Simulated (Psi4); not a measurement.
# C2HClO (chloroketene): OMP2/def2-SVPD (density fitting for correlation)

What is the energy change on altering one bond length of C2HClO (chloroketene) at OMP2/def2-SVPD (density fitting for correlation)? 

The calculation is run with Psi4 1.11.

1 further run of the same task is left out (set aside as unsound or not needed).

## Step 1: The molecule

C2HClO has 5 atoms, charge 0, and is taken as a singlet. As SMILES, `O=C=CCl`. The shape is that of a GFN2-xTB optimisation.

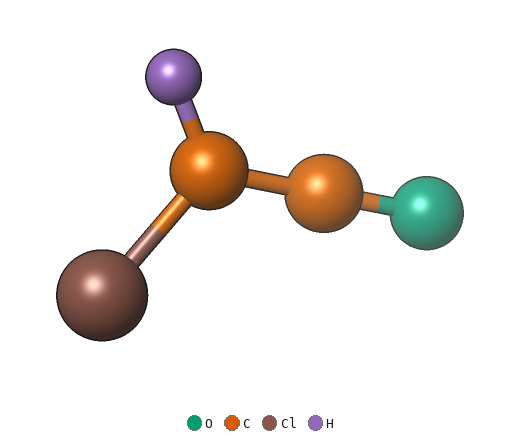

The structure, seen from a chosen angle (oxygen teal, carbon orange, chlorine brown, hydrogen purple).

## Step 2: The energy at OMP2/def2-SVPD (density fitting for correlation)

c2hclo.xyz reads:

```xyz
5
C2HClO
O      0.212570    -1.434900     1.384340
C      0.154580    -0.588670     0.593030
C      0.096510     0.357620    -0.290870
Cl    -1.395610     0.686590    -1.135730
H      0.931950     0.979370    -0.550760
```

job.py reads:

```python
import psi4

psi4.set_memory(1600000000)
psi4.set_num_threads(1)
psi4.set_output_file('psi4.out', False)

with open('c2hclo.xyz') as f:
    atoms = ''.join(f.readlines()[2:])
molecule = psi4.geometry('0 1\n' + atoms + 'symmetry c1')

options = {'basis': 'def2-SVPD', 'puream': True, 'e_convergence': 1e-09, 'd_convergence': 1e-08, 'scf_type': 'pk', 'num_frozen_docc': 8}
psi4.set_options(options)

e_tot = psi4.energy('omp2')
print(f'total energy {e_tot:.8f} hartree = {e_tot * 27.211386:.5f} eV')
for k, v in sorted(psi4.core.scalar_variables().items()):
    print(f'{k:45s} {v:18.10f}')
```

The run is started by

```console
$ python job.py
```

psi4.out:

```text
[...]
  Running in c1 symmetry.
[...]
  Nuclear repulsion =  127.387468264722742
[...]
  Multiplicity = 1
[...]
  Nalpha       = 19
  Nbeta        = 19
[...]
    Number of basis functions: 98
[...]
   @RHF iter   1:  -610.31592548692208   -5.07432e-01   3.62861e-03 ADIIS/DIIS
[...]
   @RHF iter  12:  -610.37586110484676   -1.92131e-11   7.58048e-09 DIIS
[...]
    Orbital Energies [Eh]
    ---------------------
    Doubly Occupied:
       1A   -104.835121     2A    -20.655516     3A    -11.412575
       4A    -11.312445     5A    -10.593262     6A     -8.068588
       7A     -8.064901     8A     -8.064728     9A     -1.482478
      10A     -1.176219    11A     -1.023214    12A     -0.772196
      13A     -0.726308    14A     -0.673408    15A     -0.654034
      16A     -0.577803    17A     -0.522486    18A     -0.478265
      19A     -0.370371
[...]
  @RHF Final Energy:  -610.37586110484676
   => Energetics <=
    Nuclear Repulsion Energy =            127.3874682647227417
    One-Electron Energy =               -1092.5988214566705210
    Two-Electron Energy =                 354.8354920871009881
    Total Energy =                       -610.3758611048467628
[...]
 Multipole Moments:
 ------------------------------------------------------------------------------------
     Multipole            Electronic (a.u.)      Nuclear  (a.u.)        Total (a.u.)
 ------------------------------------------------------------------------------------
 L = 1.  Multiply by 2.5417464519 to convert [e a0] to [Debye]
 Dipole X            :         -1.7138236            2.1669285            0.4531048
 Dipole Y            :          0.0819778            0.2829646            0.3649424
 Dipole Z            :         -0.7009308            0.5351395           -0.1657913
 Magnitude           :                                                    0.6049576
[...]
	Warning: cc_lambda option is changed to TRUE
	For this residual convergence, default PCG convergence is:     1.00e-07
[...]
	DF-MP2 Total Energy (a.u.)         :  -610.96748015344349
[...]
	DF-MP2 Total Energy (a.u.)         :  -610.97908505563373
[...]
	DF-OMP2 Total Energy (a.u.)        :  -610.97908505564351
[...]
```

The script printed:

```text
total energy -610.97908506 hartree = -16625.58772 eV
CURRENT CORRELATION ENERGY                         -0.6032239508
CURRENT ENERGY                                   -610.9790850556
CURRENT REFERENCE ENERGY                         -610.3758611048
DD SOLVATION ENERGY                                 0.0000000000
HF KINETIC ENERGY                                 609.5597130058
HF POTENTIAL ENERGY                             -1219.9355741106
HF TOTAL ENERGY                                  -610.3758611048
HF VIRIAL RATIO                                     2.0013389141
MP2 CORRELATION ENERGY                             -0.5916190486
MP2 DOUBLES ENERGY                                 -0.5916190486
MP2 SINGLES ENERGY                                  0.0000000000
MP2 TOTAL ENERGY                                 -610.9674801534
NUCLEAR REPULSION ENERGY                          127.3874682647
OMP2 CORRELATION ENERGY                            -0.6032239508
OMP2 REFERENCE CORRECTION ENERGY                    0.0127455906
OMP2 TOTAL ENERGY                                -610.9790850556
ONE-ELECTRON ENERGY                             -1092.5988214567
PCM POLARIZATION ENERGY                             0.0000000000
PE ENERGY                                           0.0000000000
SCF ITERATION ENERGY                             -610.3758611048
SCF ITERATIONS                                     12.0000000000
SCF TOTAL ENERGY                                 -610.3758611048
SCS(N)-MP2 CORRELATION ENERGY                     610.3758611048
SCS(N)-MP2 TOTAL ENERGY                             0.0000000000
SCS(N)-OMP2 CORRELATION ENERGY                    610.3758611048
SCS(N)-OMP2 TOTAL ENERGY                            0.0000000000
SCS-MP2 CORRELATION ENERGY                        610.3758611048
SCS-MP2 TOTAL ENERGY                                0.0000000000
SCS-OMP2 CORRELATION ENERGY                       610.3758611048
SCS-OMP2 TOTAL ENERGY                               0.0000000000
SOS-MP2 CORRELATION ENERGY                        610.3758611048
SOS-MP2 TOTAL ENERGY                                0.0000000000
SOS-OMP2 CORRELATION ENERGY                       610.3758611048
SOS-OMP2 TOTAL ENERGY                               0.0000000000
TWO-ELECTRON ENERGY                               354.8354920871
```

It took 25 s on 1 thread of Intel Xeon Platinum 8223CL at 3.00GHz (Skylake/Cascade Lake), shared host; peak memory 0.36 GiB.

## Step 3: The distorted shape

run.py reads:

```python
import numpy as np
from ase.calculators.psi4 import Psi4
from ase import Atoms

mol = Atoms(['O', 'C', 'C', 'Cl', 'H'], positions=[
    [0.259024, -2.191897, 2.091428],
    [0.201034, -1.345667, 1.300118],
    [0.096510, 0.357620, -0.290870],
    [-1.395610, 0.686590, -1.135730],
    [0.931950, 0.979370, -0.550760],
])
calc = Psi4(atoms=mol, method='omp2', basis='def2-SVPD', memory='1600MB', num_threads=1, charge=0, multiplicity=1, label='c2hclo', reference='rhf')
calc.psi4.set_options({'puream': True, 'e_convergence': 1e-09, 'd_convergence': 1e-08, 'scf_type': 'pk', 'num_frozen_docc': 8})
mol.calc = calc

print(f'energy: {mol.get_potential_energy():.6f} eV')
```

The run is started by

```console
$ python run.py
```

c2hclo.dat:

```text
[...]
  Running in c1 symmetry.
[...]
  Nuclear repulsion =  107.718591601276856
[...]
  Multiplicity = 1
[...]
  Nalpha       = 19
  Nbeta        = 19
[...]
    Number of basis functions: 98
[...]
   @RHF iter   1:  -610.00976342721151   -1.06965e+00   4.65715e-03 DIIS/ADIIS
[...]
   @RHF iter  18:  -610.16504263698596   -1.51203e-11   6.84563e-09 DIIS
[...]
    Orbital Energies [Eh]
    ---------------------
    Doubly Occupied:
       1A   -104.839034     2A    -20.712672     3A    -11.443844
       4A    -11.323465     5A    -10.594979     6A     -8.070058
       7A     -8.067095     8A     -8.066092     9A     -1.525572
      10A     -1.137047    11A     -0.838943    12A     -0.815843
      13A     -0.668252    14A     -0.666497    15A     -0.620050
      16A     -0.583747    17A     -0.512771    18A     -0.480478
      19A     -0.303103
[...]
  @RHF Final Energy:  -610.16504263698596
   => Energetics <=
    Nuclear Repulsion Energy =            107.7185916012768558
    One-Electron Energy =               -1053.2281866495241047
    Two-Electron Energy =                 335.3445524112612475
    Total Energy =                       -610.1650426369859588
[...]
 Multipole Moments:
 ------------------------------------------------------------------------------------
     Multipole            Electronic (a.u.)      Nuclear  (a.u.)        Total (a.u.)
 ------------------------------------------------------------------------------------
 L = 1.  Multiply by 2.5417464519 to convert [e a0] to [Debye]
 Dipole X            :         -1.7889086            2.1666922            0.3777836
 Dipole Y            :         -0.5038102            0.2868145           -0.2169957
 Dipole Z            :         -0.1969597            0.5315434            0.3345837
 Magnitude           :                                                    0.5493212
[...]
	Warning: cc_lambda option is changed to TRUE
	For this residual convergence, default PCG convergence is:     1.00e-07
[...]
	DF-MP2 Total Energy (a.u.)         :  -610.74794360660883
[...]
	DF-MP2 Total Energy (a.u.)         :  -610.76871442647268
[...]
	DF-OMP2 Total Energy (a.u.)        :  -610.76871442692902
[...]
```

On the terminal:

```text
energy: -16619.863260 eV
```

Run time: 38 s. Hardware: 1 thread of Intel Xeon Platinum 8223CL at 3.00GHz (Skylake/Cascade Lake), shared host; peak memory 0.37 GiB.

## Step 4: Results

Level: OMP2/def2-SVPD (density fitting for correlation), 8 core orbitals frozen.

```
                                                         quantity          value
                                        first shape: total energy  -610.97909 Eh
                 first shape: HOMO energy (Hartree–Fock orbitals)      -10.08 eV
                 first shape: LUMO energy (Hartree–Fock orbitals)        1.84 eV
               first shape: HOMO–LUMO gap (Hartree–Fock orbitals)       11.92 eV
         first shape: correlation energy (8 core orbitals frozen)     -603.2 mEh
                                    distorted shape: total energy  -610.76871 Eh
             distorted shape: HOMO energy (Hartree–Fock orbitals)       -8.25 eV
             distorted shape: LUMO energy (Hartree–Fock orbitals)        0.20 eV
           distorted shape: HOMO–LUMO gap (Hartree–Fock orbitals)        8.45 eV
     distorted shape: correlation energy (8 core orbitals frozen)     -603.7 mEh
energy change with the C2–C3 bond stretched from 1.296 to 2.333 Å       5.724 eV
```

In words: One bond (distorted shape) is far stretched, which a spin-restricted single reference describes badly; perturbation theory on it can break down and give far too much correlation. With the C2–C3 bond stretched from 1.296 to 2.333 Å the energy rises by 5.72 eV (132 kcal/mol). The first shape isn't relaxed at this level, so the change isn't measured from a minimum. A restricted reference can't describe the breaking bond well at this length.
